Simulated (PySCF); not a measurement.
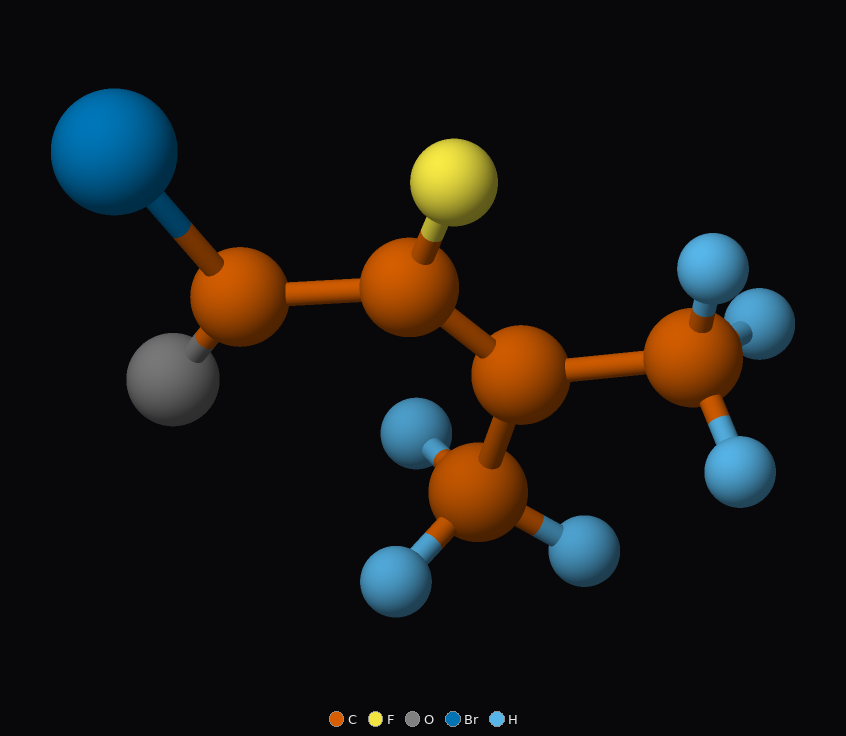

The computed structure is the end point of a GFN2-xTB optimisation. No frequency run is at hand to confirm it as a minimum. Properties computed with B3LYP/def2-SVPD, gas phase (PySCF 2.14.0). Excitations: vertical, linear response.

What does the calculation give?

The species is C₅H₆BrFO (`CC(C)=C(F)C(=O)Br`).
- dipole moment: 4.25 D
- HOMO energy (Kohn–Sham orbital): −7.67 eV
- LUMO energy (Kohn–Sham orbital): −2.52 eV
- HOMO–LUMO gap: 5.16 eV
- mean static polarisability: 93.9 bohr³
- lowest vertical singlet excitation: 4.05 eV
- its oscillator strength: 0.000
- brightest of the 8 lowest singlets: 4.83 eV
- its oscillator strength: 0.22

The geometry is semi-empirical. Around Br such bond lengths and angles can be off by a tenth of an ångström or more and by several degrees, and values that hang on the shape move with them.

Timing: the TDDFT B3LYP/def2-SVPD run behind this (14 atoms in its input) took 2.1 min of wall time on one thread (processor not recorded).
